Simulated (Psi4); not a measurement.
**CBrO+ (SMILES [O+]#CBr) at mPWPW/cc-pVTZ-DK (DKH2, density fitting)**

What is the vertical electron affinity of CBrO+ at mPWPW/cc-pVTZ-DK (DKH2, density fitting)? 

The results are computed with Psi4 1.11.

5 further runs of the same task are left out: 5 set aside as unsound or not needed.

## (1) Starting point

CBrO+: 3 atoms, total charge +1, spin state singlet. As SMILES, `[O+]#CBr`. The shape is that of a GFN2-xTB optimisation.

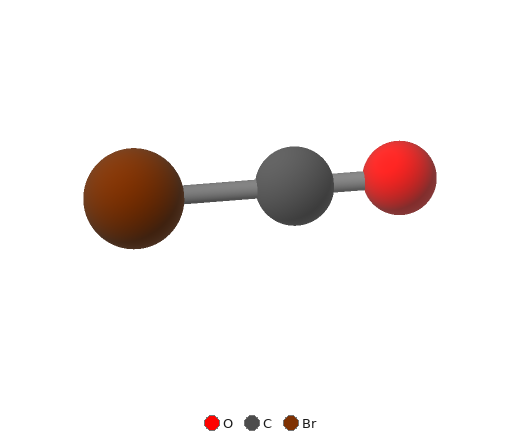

The structure, seen from a chosen angle (oxygen red, carbon dark grey, bromine brown).

## (2) The energy at mPWPW/cc-pVTZ-DK (DKH2, density fitting)

File run.py:

```python
import psi4

psi4.set_memory('1600 MB')
psi4.set_num_threads(1)
psi4.core.set_output_file('cbro.out', False)

m = psi4.geometry("""
1 1
O      1.129250     0.192530     0.642000
C      0.169940     0.028470     0.096560
Br    -1.299200    -0.221000    -0.738560
units angstrom
""")

psi4.set_options({
    'basis': 'cc-pVTZ-DK',
    'reference': 'rks',
    'scf_type': 'mem_df',
    'relativistic': 'dkh',
    'dkh_order': 2,
})

energy_value = psi4.energy("mpwpw")
print(f'total energy {energy_value:.8f} hartree = {energy_value * 27.211386:.5f} eV')
```

The run is started by

```bash
$ python run.py
```

cbro.out:

```text
[...]
  Running in cs symmetry.
[...]
  Nuclear repulsion =  140.291599669228219
[...]
  Multiplicity = 1
[...]
  Nalpha       = 24
  Nbeta        = 24
[...]
    Number of basis functions: 103
[...]
   @DF-RKS iter   1: -2719.15118949203406   -1.00669e+00   1.82081e-02 DIIS/ADIIS
[...]
   @DF-RKS iter  10: -2719.49865736161746   -1.03037e-08   2.13827e-07 DIIS
[...]
    Orbital Energies [Eh]
    ---------------------
    Doubly Occupied:
       1Ap  -489.286356     2Ap   -64.020903     3Ap   -56.541064
       1App  -56.536069     4Ap   -56.536069     5Ap   -19.169873
       6Ap   -10.363616     7Ap    -9.072857     8Ap    -6.716297
       2App   -6.700286     9Ap    -6.700286    10Ap    -2.796453
       3App   -2.791537    11Ap    -2.791537     4App   -2.779591
      12Ap    -2.779588    13Ap    -1.364359    14Ap    -1.123693
      15Ap    -0.813963    16Ap    -0.741691     5App   -0.724389
      17Ap    -0.724389     6App   -0.587368    18Ap    -0.587368
[...]
  @DF-RKS Final Energy: -2719.49865736161746
   => Energetics <=
    Nuclear Repulsion Energy =            140.2915996692282192
    One-Electron Energy =               -4040.0386185840943654
    Two-Electron Energy =                1287.1107864325551873
    DFT Exchange-Correlation Energy =    -106.8624248793060616
    Empirical Dispersion Energy =           0.0000000000000000
    VV10 Nonlocal Energy =                  0.0000000000000000
    Total Energy =                      -2719.4986573616174610
[...]
 Multipole Moments:
 ------------------------------------------------------------------------------------
     Multipole            Electronic (a.u.)      Nuclear  (a.u.)        Total (a.u.)
 ------------------------------------------------------------------------------------
 L = 1.  Multiply by 2.5417464519 to convert [e a0] to [Debye]
 Dipole X            :         -4.9618648            5.1299278            0.1680629
 Dipole Y            :         -0.7377243            0.7623827            0.0246584
 Dipole Z            :          0.0000000            0.0000000            0.0000000
 Magnitude           :                                                    0.1698623
[...]
```

On the terminal:

```text
total energy -2719.49865736 hartree = -74001.32769 eV
```

Wall time 5.4 s (1 thread of Intel Xeon 6975P-C (Granite Rapids), shared host); peak memory 0.81 GiB.

## (3) Doublet neutral CBrO, same level

File cbro.json:

```json
{
 "schema_name": "qcschema_input",
 "schema_version": 1,
 "molecule": {
  "schema_name": "qcschema_molecule",
  "schema_version": 2,
  "symbols": ["O", "C", "Br"],
  "geometry": [2.13397323, 0.36382897, 1.21320417, 0.32114006, 0.0538005, 0.18247195, -2.45513218, -0.41762947, -1.39567613],
  "molecular_charge": 0,
  "molecular_multiplicity": 2
 },
 "driver": "energy",
 "model": {
  "method": "mpwpw",
  "basis": "cc-pVTZ-DK"
 },
 "keywords": {
  "reference": "uks",
  "scf_type": "mem_df",
  "relativistic": "dkh",
  "dkh_order": 2
 }
}
```

The run is started by

```bash
$ psi4 --qcschema cbro.json -n 1 --memory 1600MB
```

stdout:

```text
[...]
  Running in cs symmetry.
[...]
  Nuclear repulsion =  140.291599686852976
[...]
  Multiplicity = 2
[...]
  Nalpha       = 25
  Nbeta        = 24
[...]
    Number of basis functions: 103
[...]
   @DF-UKS iter   1: -2719.22322434542684   -1.07872e+00   1.95613e-02 ADIIS/DIIS
[...]
   @DF-UKS iter  14: -2719.71125911470881   -7.13408e-09   5.50831e-07 DIIS
[...]
   @S^2 Observed:                7.527075605E-01
[...]
    Orbital Energies [Eh]
    ---------------------
    Alpha Occupied:
       1Ap  -488.994807     2Ap   -63.729955     3Ap   -56.249543
       1App  -56.245650     4Ap   -56.244806     5Ap   -18.822306
       6Ap    -9.996982     7Ap    -8.783053     8Ap    -6.425267
       2App   -6.412472     9Ap    -6.409718    10Ap    -2.505832
       3App   -2.502394    11Ap    -2.500363     4App   -2.490829
      12Ap    -2.490734    13Ap    -1.039694    14Ap    -0.835558
      15Ap    -0.525307    16Ap    -0.439303    17Ap    -0.422967
       5App   -0.420754     6App   -0.316156    18Ap    -0.313114
      19Ap    -0.070310
    Alpha Virtual:
[...]
  @DF-UKS Final Energy: -2719.71125911470881
   => Energetics <=
    Nuclear Repulsion Energy =            140.2915996868529760
    One-Electron Energy =               -4054.5196468939211627
    Two-Electron Energy =                1301.7602967891621120
    DFT Exchange-Correlation Energy =    -107.2435086968026354
    Empirical Dispersion Energy =           0.0000000000000000
    VV10 Nonlocal Energy =                  0.0000000000000000
    Total Energy =                      -2719.7112591147088096
[...]
 Multipole Moments:
 ------------------------------------------------------------------------------------
     Multipole            Electronic (a.u.)      Nuclear  (a.u.)        Total (a.u.)
 ------------------------------------------------------------------------------------
 L = 1.  Multiply by 2.5417464519 to convert [e a0] to [Debye]
 Dipole X            :         -5.9615652            5.1299278           -0.8316374
 Dipole Y            :         -0.8848302            0.7623828           -0.1224475
 Dipole Z            :          0.0000000            0.0000000            0.0000000
 Magnitude           :                                                    0.8406035
[...]
```

The result, in JSON:

```text
{
 "driver": "energy",
 "model": {
  "method": "mpwpw",
  "basis": "cc-pVTZ-DK"
 },
 "success": true,
 "return_result": -2719.711259114709,
 "properties": {
  "calcinfo_nbasis": 103,
  "calcinfo_nmo": 103,
  "calcinfo_nalpha": 25,
  "calcinfo_nbeta": 24,
  "calcinfo_natom": 3,
  "nuclear_repulsion_energy": 140.29159968685298,
  "return_energy": -2719.711259114709,
  "scf_one_electron_energy": -4054.519646893921,
  "scf_two_electron_energy": 1301.760296789162,
  "scf_xc_energy": -107.24350869680264,
  "scf_dipole_moment": [-0.8316374350114355, -0.12244748621908741, 0.0],
  "scf_total_energy": -2719.711259114709,
  "scf_iterations": 14
 }
}
```

Run time: 6.9 s. Hardware: 1 thread of Intel Xeon 6975P-C (Granite Rapids), shared host; peak memory 0.81 GiB.

## (4) What came out

At mPWPW/cc-pVTZ-DK (DKH2, density fitting):

```
                                                quantity           value
                             singlet CBrO+: total energy  -2719.49866 Eh
                              singlet CBrO+: HOMO energy       -15.98 eV
                              singlet CBrO+: LUMO energy        -9.66 eV
                            singlet CBrO+: HOMO–LUMO gap         6.33 eV
                      doublet neutral CBrO: total energy  -2719.71126 Eh
                     doublet neutral CBrO: dipole moment          2.14 D
doublet neutral CBrO: HOMO energy (highest over α and β)        -1.91 eV
 doublet neutral CBrO: LUMO energy (lowest over α and β)        -1.70 eV
                              doublet neutral CBrO: ⟨S²⟩           0.753
     vertical electron affinity (to the doublet neutral)        5.785 eV
```

What this shows: At fixed nuclei the extra electron is bound by 5.79 eV (133 kcal/mol).
